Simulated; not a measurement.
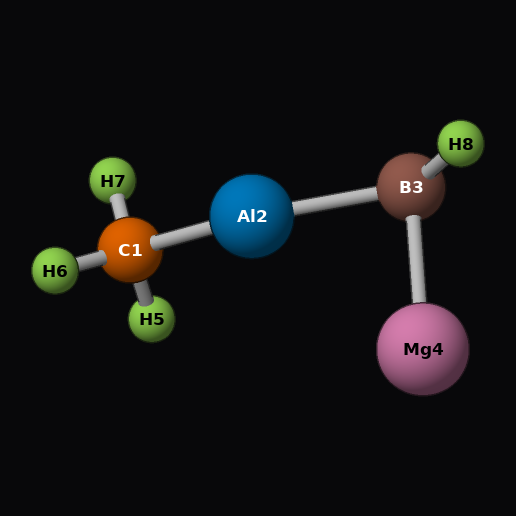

The questions are on Mulliken charges. Computed geometry: PBE-D4/def2-SVP optimisation. No frequency run is at hand to confirm it as a minimum. Level of theory: RKS PBE-D4/def2-SVP.

List the Mulliken charges.

```csv
atom,value (e)
C1,−0.38
Al2,0.47
B3,−0.25
Mg4,−0.08
H5,0.07
H6,0.07
H7,0.07
H8,0.04
```

Mulliken values depend strongly on the basis set and can even reverse the polarity of a bond.

The run behind this (8 atoms in its input) took 21 s on 2 threads of Arm Neoverse N1. The host was shared, so the time is rough. The program was a development build.
